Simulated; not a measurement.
Input

```
crystal:
  periodic: [false, false, false]
  atoms:
    - { symbol: B, position_ang: [0.073558, 0.486345, 0.043855] }
    - { symbol: Cl, position_ang: [-0.038785, 0.69306, 1.856798] }
    - { symbol: Cl, position_ang: [1.619108, 0.692846, -0.741574] }
    - { symbol: Cl, position_ang: [-1.414779, 0.390614, -0.879504] }
    - { symbol: O, position_ang: [0.258838, -2.064586, 0.533281] }
    - { symbol: C, position_ang: [-0.617906, -3.02769, -0.025651] }
    - { symbol: H, position_ang: [-0.100744, -3.992779, -0.166689] }
    - { symbol: H, position_ang: [-1.508811, -3.205708, 0.599076] }
    - { symbol: H, position_ang: [-0.964318, -2.673864, -1.012109] }
    - { symbol: H, position_ang: [-0.00866, -1.848438, 1.453618] }
basis:
  gaussian: { orbitals: def2-SVP }
hamiltonian:
  xc: b3lyp
relax:
  f_tol: 0.03
  max_steps: 50
output:
  orbitals: {}
```

Launched as:

```sh
dft run input.yaml --threads 4 --pin off --max-ram 5120MiB --backend cpu --events-out ev --progress --plain --runs-dir out
```

The fields are those of the run's last geometry, not of the input's.

Theory: RKS B3LYP/def2-SVP.

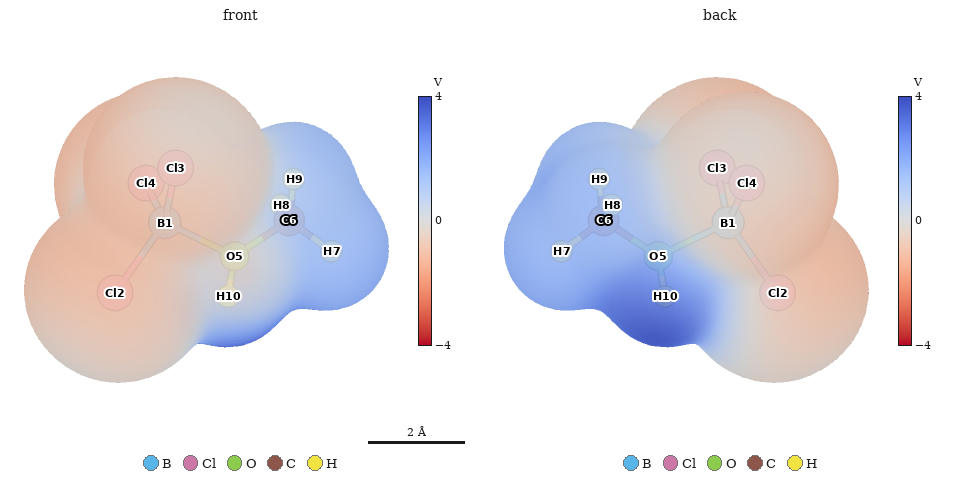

CH4BCl3O. The electrostatic potential painted on the density surface at 0.002 e/bohr³, seen from the front and from behind; the colour scale runs from red (negative) to blue (positive).

Describe the electrostatic potential map.

The most negative region (about −1.1 V) lies over Cl2, Cl3 and Cl4, the most positive (about +3.6 V) over H10.

A run of the B3LYP/def2-SVP relaxation behind this (10 atoms in its input) took 58 s of wall time on 4 threads of Intel Xeon Platinum 8259CL (Skylake/Cascade Lake), with a peak memory of 0.32 GiB. The host was shared, and the program was a development build.
